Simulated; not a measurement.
Geometry relaxation, with input and output: AlNH$_{5}$Cl

The run: geometry relaxation of AlNH$_{5}$Cl. Method and program: RKS B3LYP/def2-mTZVP.

The input holds or restrains some coordinates. It belongs to a series of runs on one base structure; here: pulled along the bonds that form and break, towards end B. Figures and captions count atoms from 1; the log counts them from 0 in places.

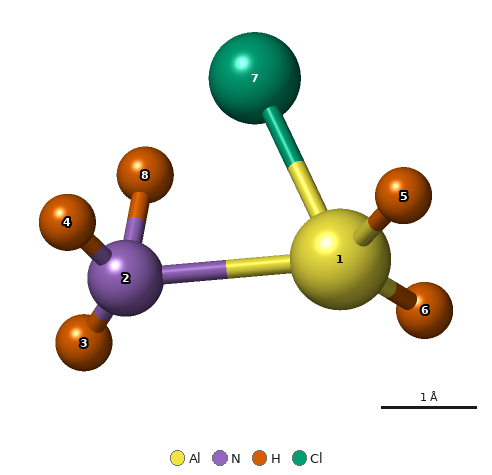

**Figure 1.** The input geometry (ball-and-stick view, seen at a tilt; atoms are numbered from 1 in the order of the input). Sticks mark near contacts. Bond lengths as drawn: Al–Cl 2.53 Å, Al–H 1.56 Å, Al–N 2.27 Å and H–N 1.06 to 1.32 Å.

**Input file**
```yaml
crystal:
  periodic: [false, false, false]
  atoms:
    - { symbol: Al, position_ang: [0.0, 0.0, 0.0] }
    - { symbol: "N", position_ang: [0.0, 0.0, 2.27] }
    - { symbol: H, position_ang: [-0.877, -0.2713, 2.8] }
    - { symbol: H, position_ang: [0.877, 0.2713, 2.8] }
    - { symbol: H, position_ang: [1.351, 0.0, -0.78] }
    - { symbol: H, position_ang: [-1.351, 0.0, -0.78] }
    - { symbol: Cl, position_ang: [-0.3164, 2.38, 0.7978] }
    - { symbol: H, position_ang: [-0.1701, 1.2795, 2.0062] }
basis:
  gaussian: { orbitals: def2-mTZVP }
hamiltonian:
  xc: b3lyp
relax:
  f_tol: 0.15
  max_steps: 25
  restrain:
    - { distance: [0, 6], at: 2.23, k: 30.0 }
    - { distance: [7, 1], at: 1.06, k: 30.0 }
    - { distance: [0, 1], at: 3.12, k: 30.0 }
    - { distance: [7, 6], at: 2.57, k: 30.0 }
```

Hardware: 2 threads of AMD EPYC (Zen 5), 32 GiB of memory available, shared host.

Command:
```bash
dft run input.yaml --threads 2 --pin off --max-ram 3072MiB --backend cpu --events-out ev --progress --plain --runs-dir out
```

**Log**
```
The last accepted step is kept in [file] (removed where the run ends without a failure and the disk answers)
Engine: dft, x86_64-unknown-linux-gnu
Functional definition: B3LYP
  parameter a0 = 0.2
  parameter ax = 0.72
  parameter ac = 0.81
  exchange = (1 - a0 - ax)*slater_x + ax*b88_x + a0*exact_x
  correlation = (1 - ac)*vwn_rpa_c + ac*lyp_c
754 factors; integrals over basis functions are off by at most 5.5e-4 eV
mean field evaluation 1: about -20686.6976 eV, gradient 5.8e1 eV
mean field evaluation 2: about -20672.0732 eV, gradient 9.3e1 eV
mean field evaluation 4: about -20693.2032 eV, gradient 5.1e0 eV
mean field evaluation 8: about -20693.2865 eV, gradient 3.6e-2 eV
mean field -20693.28645523 eV, -760.4642508163 hartree, gradient 1.2e-5 eV, S^2 0.000000; 0 other end points of the search recorded, 0 dependent functions left out
the calculation of the forces begins
reference -20693.28671444 eV, -760.4642603420 hartree; 21, 21 occupied and 57, 57 virtual orbitals, 754 factors
relax step   1: F+E_penalty+E_count = -20693.28645523 eV  Δ(F+E_penalty+E_count) = +0.000e0 eV  max|allowed force component| = 2.912e0 eV/Å  E_restraint = 26.12864612 eV  max|allowed force component, restraints' pulls added| = 2.881e1 eV/Å  Δτ_max = 0.0000 Å  (25 SCF iters, accepted)
  distance Al 0 - Cl 6 = 2.5300 Å
  distance H 7 - N 1 = 1.3174 Å
  distance Al 0 - N 1 = 2.2700 Å
  distance H 7 - Cl 6 = 1.6410 Å
these checks for a lower state are left out or cut short: starts, cluster_reference, orbital_swaps, neighbouring_geometries, increment
754 factors; integrals over basis functions are off by at most 6.6e-4 eV
mean field evaluation 16: about -20692.9518 eV, gradient 1.4e1 eV
mean field -20693.67157956 eV, -760.4784038746 hartree, gradient 1.4e-5 eV, S^2 0.000000; 0 other end points of the search recorded, 0 dependent functions left out
the calculation of the forces begins
reference -20693.67184156 eV, -760.4784135029 hartree; 21, 21 occupied and 57, 57 virtual orbitals, 754 factors
relax step   2: F+E_penalty+E_count = -20693.67157956 eV  Δ(F+E_penalty+E_count) = -3.851e-1 eV  max|allowed force component| = 4.097e0 eV/Å  E_restraint = 10.99836567 eV  max|allowed force component, restraints' pulls added| = 1.673e1 eV/Å  Δτ_max = 0.1950 Å  (32 SCF iters, accepted)
  distance Al 0 - Cl 6 = 2.4613 Å
  distance H 7 - N 1 = 1.1519 Å
  distance Al 0 - N 1 = 2.5443 Å
  distance H 7 - Cl 6 = 1.9870 Å
these checks for a lower state are left out or cut short: starts, cluster_reference, orbital_swaps, neighbouring_geometries, increment
754 factors; integrals over basis functions are off by at most 5.7e-4 eV
mean field -20693.93497576 eV, -760.4880835061 hartree, gradient 1.2e-5 eV, S^2 0.000000; 0 other end points of the search recorded, 0 dependent functions left out
the calculation of the forces begins
reference -20693.93524101 eV, -760.4880932542 hartree; 21, 21 occupied and 57, 57 virtual orbitals, 754 factors
relax step   3: F+E_penalty+E_count = -20693.93497576 eV  Δ(F+E_penalty+E_count) = -2.634e-1 eV  max|allowed force component| = 3.580e0 eV/Å  E_restraint = 2.74308689 eV  max|allowed force component, restraints' pulls added| = 7.525e0 eV/Å  Δτ_max = 0.1949 Å  (27 SCF iters, accepted)
  distance Al 0 - Cl 6 = 2.3424 Å
  distance H 7 - N 1 = 1.0013 Å
  distance Al 0 - N 1 = 2.7986 Å
  distance H 7 - Cl 6 = 2.3180 Å
these checks for a lower state are left out or cut short: starts, cluster_reference, orbital_swaps, neighbouring_geometries, increment
754 factors; integrals over basis functions are off by at most 7.4e-4 eV
mean field evaluation 32: about -20694.2407 eV, gradient 1.1e-1 eV
mean field -20694.26589116 eV, -760.5002444228 hartree, gradient 2.6e-5 eV, S^2 0.000000; 0 other end points of the search recorded, 0 dependent functions left out
the calculation of the forces begins
reference -20694.26615820 eV, -760.5002542366 hartree; 21, 21 occupied and 57, 57 virtual orbitals, 754 factors
relax step   4: F+E_penalty+E_count = -20694.26589116 eV  Δ(F+E_penalty+E_count) = -3.309e-1 eV  max|allowed force component| = 2.948e0 eV/Å  E_restraint = 0.18818886 eV  max|allowed force component, restraints' pulls added| = 2.047e0 eV/Å  Δτ_max = 0.1948 Å  (27 SCF iters, accepted)
  distance Al 0 - Cl 6 = 2.2312 Å
  distance H 7 - N 1 = 1.0397 Å
  distance Al 0 - N 1 = 3.0220 Å
  distance H 7 - Cl 6 = 2.5198 Å
these checks for a lower state are left out or cut short: starts, cluster_reference, orbital_swaps, neighbouring_geometries, increment
754 factors; integrals over basis functions are off by at most 7.1e-4 eV
mean field -20694.46353463 eV, -760.5075076866 hartree, gradient 1.0e-5 eV, S^2 0.000000; 0 other end points of the search recorded, 0 dependent functions left out
the calculation of the forces begins
reference -20694.46380040 eV, -760.5075174534 hartree; 21, 21 occupied and 57, 57 virtual orbitals, 754 factors
relax step   5: F+E_penalty+E_count = -20694.46353463 eV  Δ(F+E_penalty+E_count) = -1.976e-1 eV  max|allowed force component| = 2.816e0 eV/Å  E_restraint = 0.08359991 eV  max|allowed force component, restraints' pulls added| = 2.175e0 eV/Å  Δτ_max = 0.2000 Å  (27 SCF iters, accepted)
  distance Al 0 - Cl 6 = 2.2248 Å
  distance H 7 - N 1 = 1.0443 Å
  distance Al 0 - N 1 = 3.0498 Å
  distance H 7 - Cl 6 = 2.5508 Å
these checks for a lower state are left out or cut short: starts, cluster_reference, orbital_swaps, neighbouring_geometries, increment
754 factors; integrals over basis functions are off by at most 7.7e-4 eV
mean field -20694.70510990 eV, -760.5163854138 hartree, gradient 1.8e-5 eV, S^2 0.000000; 0 other end points of the search recorded, 0 dependent functions left out
the calculation of the forces begins
reference -20694.70537929 eV, -760.5163953139 hartree; 21, 21 occupied and 57, 57 virtual orbitals, 754 factors
relax step   6: F+E_penalty+E_count = -20694.70510990 eV  Δ(F+E_penalty+E_count) = -2.416e-1 eV  max|allowed force component| = 1.670e0 eV/Å  E_restraint = 0.02490302 eV  max|allowed force component, restraints' pulls added| = 1.329e0 eV/Å  Δτ_max = 0.1954 Å  (27 SCF iters, accepted)
  distance Al 0 - Cl 6 = 2.2151 Å
  distance H 7 - N 1 = 1.0563 Å
  distance Al 0 - N 1 = 3.0852 Å
  distance H 7 - Cl 6 = 2.5847 Å
these checks for a lower state are left out or cut short: starts, cluster_reference, orbital_swaps, neighbouring_geometries, increment
754 factors; integrals over basis functions are off by at most 7.6e-4 eV
mean field -20694.81203455 eV, -760.5203148224 hartree, gradient 1.0e-5 eV, S^2 0.000000; 0 other end points of the search recorded, 0 dependent functions left out
the calculation of the forces begins
reference -20694.81230195 eV, -760.5203246492 hartree; 21, 21 occupied and 57, 57 virtual orbitals, 754 factors
relax step   7: F+E_penalty+E_count = -20694.81203455 eV  Δ(F+E_penalty+E_count) = -1.069e-1 eV  max|allowed force component| = 1.016e0 eV/Å  E_restraint = 0.03036510 eV  max|allowed force component, restraints' pulls added| = 1.117e-1 eV/Å  Δτ_max = 0.1511 Å  (27 SCF iters, accepted)
  distance Al 0 - Cl 6 = 2.2059 Å
  distance H 7 - N 1 = 1.0346 Å
  distance Al 0 - N 1 = 3.0930 Å
  distance H 7 - Cl 6 = 2.5785 Å
754 factors; integrals over basis functions are off by at most 7.6e-4 eV
mean field evaluation 64: about -20694.7531 eV, gradient 4.0e0 eV
```

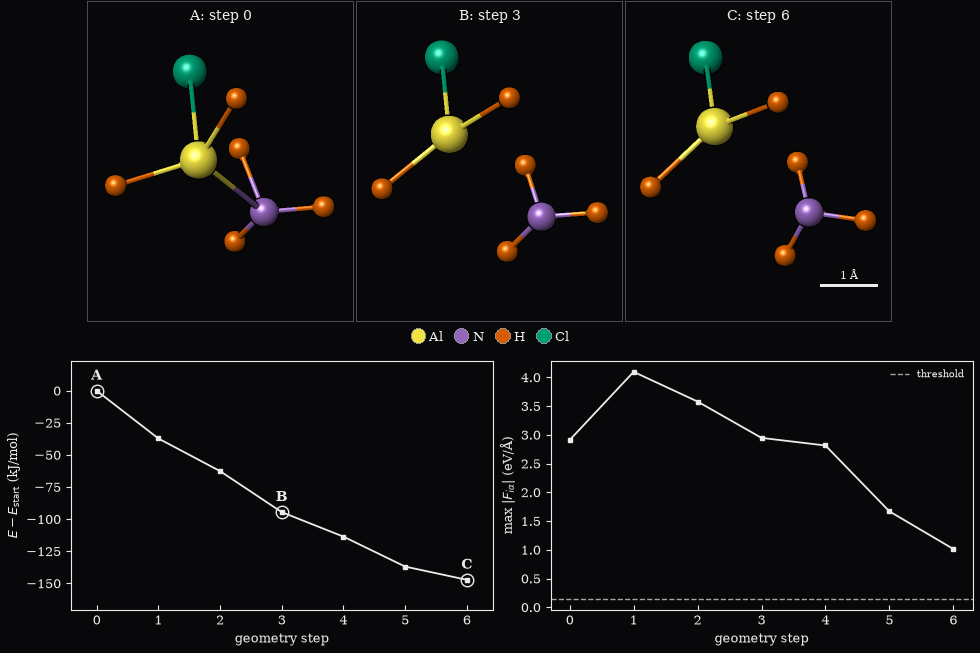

**Figure 2.** Frames of the restrained relaxation (ball-and-stick view, seen at an oblique angle) above the curves, on which the letters mark them (the first geometry is step 0 here and step 1 in the log).

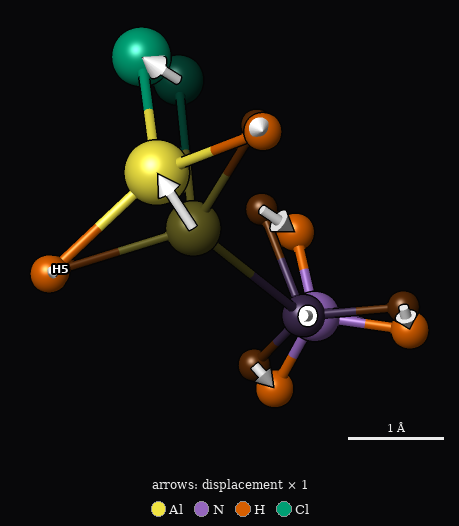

**Figure 3.** Start (faint) and end (solid) with the displacements as white arrows, at true length (ball-and-stick view, seen at an oblique angle). The two geometries are laid on each other by the best rigid fit. The energy falls by 147.2 kJ/mol in 6 geometry steps. The largest force component goes from 2.9 to 1 eV/Å. The largest move after the best rigid fit is that of Al1, 0.71 Å. By element the largest moves are Al 0.71 Å, Cl 0.54 Å, H 0.49 Å, N 0.30 Å. Among the contacts that change: Al1–N2 2.270 → 3.093 Å, Al1–Cl7 2.530 → 2.206 Å, N2–H8 1.317 → 1.035 Å, N2–H3 1.060 → 1.012 Å. Among the angles that change: H6–Al1–Cl7 92.8° → 116.0°, H4–N2–H8 87.6° → 108.5°, H5–Al1–Cl7 105.4° → 116.2°. (Atoms are counted from 1 in the order of the input.)

```
mean field -20694.81203455 eV, -760.5203148224 hartree, gradient 1.0e-5 eV, S^2 0.000000; 1 other end points of the search recorded, 0 dependent functions left out
the calculation of the forces begins
reference -20694.81230195 eV, -760.5203246492 hartree; 21, 21 occupied and 57, 57 virtual orbitals, 754 factors
Total energy: -20694.81230195 eV, -760.5203246492 hartree
Atom 0 at    -0.063292     0.482602    -0.527792 Å, force     0.045155     0.515979     1.015676 eV/Å
Atom 1 at    -0.027021     0.113582     2.542914 Å, force    -0.166039     0.749600    -0.971469 eV/Å
Atom 2 at    -0.747147    -0.366175     3.067763 Å, force    -0.046319     0.023746     0.111657 eV/Å
Atom 3 at     0.857737     0.028859     3.026839 Å, force     0.058595    -0.034675     0.093259 eV/Å
Atom 4 at     1.388683    -0.030702    -0.849261 Å, force    -0.037530     0.021994    -0.060939 eV/Å
Atom 5 at    -1.421535    -0.209566    -0.903262 Å, force    -0.010922    -0.003944    -0.042809 eV/Å
Atom 6 at    -0.213617     2.522820     0.297495 Å, force     0.030729    -0.498001    -0.467493 eV/Å
Atom 7 at    -0.260308     1.118081     2.459302 Å, force     0.126332    -0.774699     0.322118 eV/Å
Dipole moment:     0.015771    -0.372544     0.373396 e Å
```

**Trajectory as extended XYZ (Å, eV, eV/Å), 7 frames, from step=1 to step=7**
```
8
Properties=species:S:1:pos:R:3:forces:R:3 step=1 energy=-20693.28646
Al    0.0000    0.0000    0.0000   -0.1726   1.8695   1.5927
N     0.0000    0.0000    2.2700   -0.2605   2.9122  -1.1604
H    -0.8770   -0.2713    2.8000    1.9747   0.2237  -0.2766
H     0.8770    0.2713    2.8000   -1.4344  -1.6349  -0.1429
H     1.3510    0.0000   -0.7800    0.3539  -0.3986   0.2661
H    -1.3510    0.0000   -0.7800   -0.3234  -0.6916   0.2083
Cl   -0.3164    2.3800    0.7978    0.1871   0.3338  -0.8009
H    -0.1701    1.2795    2.0062   -0.3247  -2.6142   0.3137
8
Properties=species:S:1:pos:R:3:forces:R:3 step=2 energy=-20693.67158
Al   -0.0102    0.1034   -0.1400   -0.0600   2.4504   1.8993
N    -0.0037    0.0266    2.4032   -0.3380   4.0972  -3.8613
H    -0.8740   -0.2746    2.8251    0.7786  -0.2397   1.0746
H     0.8825    0.2584    2.8279    0.0295  -1.5590   1.3784
H     1.3640   -0.0039   -0.7845    0.7830  -0.4746  -0.0390
H    -1.3666   -0.0077   -0.7868   -0.9667  -0.8193  -0.2295
Cl   -0.3189    2.4205    0.6304    0.3111  -0.6759  -0.6537
H    -0.1597    1.1368    2.1387   -0.5376  -2.7790   0.4312
8
Properties=species:S:1:pos:R:3:forces:R:3 step=3 energy=-20693.93498
Al   -0.0196    0.2348   -0.2836    0.0350   2.4717   1.7332
N    -0.0066    0.0597    2.5095   -0.0299   1.4233  -3.5803
H    -0.8715   -0.2858    2.8597    0.2678  -0.8096   1.5324
H     0.9001    0.2298    2.8700    0.7745  -1.6705   1.8507
H     1.3837   -0.0137   -0.7894    0.8466  -0.4897  -0.1490
H    -1.3927   -0.0256   -0.7969   -1.1725  -0.9126  -0.3895
Cl   -0.3135    2.4374    0.4571    0.3415  -0.8935  -0.4882
H    -0.1663    1.0230    2.2876   -1.0629   0.8810  -0.5094
8
Properties=species:S:1:pos:R:3:forces:R:3 step=4 energy=-20694.26589
Al   -0.0267    0.3744   -0.4194   -0.0820   1.4701   1.1606
N    -0.0083    0.0511    2.5852    0.4130   2.9484  -2.8399
H    -0.8685   -0.3421    2.9261    0.7189  -0.6591   1.2259
H     0.9435    0.1573    2.9439   -0.8311  -1.4951   1.0248
H     1.4129   -0.0324   -0.7969    0.3271  -0.2723  -0.0825
H    -1.4333   -0.0682   -0.8133   -0.4929  -0.6569  -0.2271
Cl   -0.2984    2.4678    0.3030    0.2820  -0.5299  -0.3025
H    -0.2076    1.0517    2.3852   -0.3351  -0.8052   0.0407
8
Properties=species:S:1:pos:R:3:forces:R:3 step=5 energy=-20694.46353
Al   -0.0280    0.3897   -0.4635   -0.1304   1.3099   1.3006
N    -0.0296    0.1265    2.5749   -0.1915   2.8162  -2.1868
H    -0.8387   -0.3624    2.9140    0.6539  -0.6731   0.9335
H     0.9327    0.1150    2.8826   -0.3604  -1.2336   0.8514
H     1.4052   -0.0597   -0.8457    0.2580  -0.1835  -0.0645
H    -1.4154   -0.1403   -0.8632   -0.3470  -0.4506  -0.1786
Cl   -0.2617    2.4437    0.3591    0.2018  -0.4287  -0.5442
H    -0.2508    1.1469    2.5557   -0.0845  -1.1566  -0.1113
8
Properties=species:S:1:pos:R:3:forces:R:3 step=6 energy=-20694.70511
Al   -0.0464    0.4784   -0.4769   -0.1430   0.5191   0.8645
N    -0.0597    0.1511    2.5909   -0.8256   1.0294  -1.3283
H    -0.7567   -0.4291    3.0783    0.7848   0.5817  -0.1021
H     0.9061    0.0393    2.8840   -0.4052   0.0054   0.3371
H     1.3763   -0.0629   -0.8689    0.0473   0.0554   0.0520
H    -1.3936   -0.2260   -0.9029    0.0324   0.0950   0.0681
Cl   -0.1735    2.5434    0.3145    0.0425  -0.6160  -0.4691
H    -0.3390    1.1654    2.4949    0.4668  -1.6701   0.5778
8
Properties=species:S:1:pos:R:3:forces:R:3 step=7 energy=-20694.81203
Al   -0.0633    0.4826   -0.5278    0.0452   0.5160   1.0157
N    -0.0270    0.1136    2.5429   -0.1660   0.7496  -0.9715
H    -0.7471   -0.3662    3.0678   -0.0463   0.0237   0.1117
H     0.8577    0.0289    3.0268    0.0586  -0.0347   0.0933
H     1.3887   -0.0307   -0.8493   -0.0375   0.0220  -0.0609
H    -1.4215   -0.2096   -0.9033   -0.0109  -0.0039  -0.0428
Cl   -0.2136    2.5228    0.2975    0.0307  -0.4980  -0.4675
H    -0.2603    1.1181    2.4593    0.1263  -0.7747   0.3221
```

**Summary**

| quantity | value |
| --- | --- |
| outcome | converged under the restraints of the input |
| total energy | −20694.8123 eV |
| mean-field energy | −20694.8123 eV |
| largest force (length of the vector) at the end, held atoms and coordinates included | 1.238 eV/Å |
| wall time | 4.8 s (CPU time 8.8 s) |
| peak memory | 0.17 GiB |
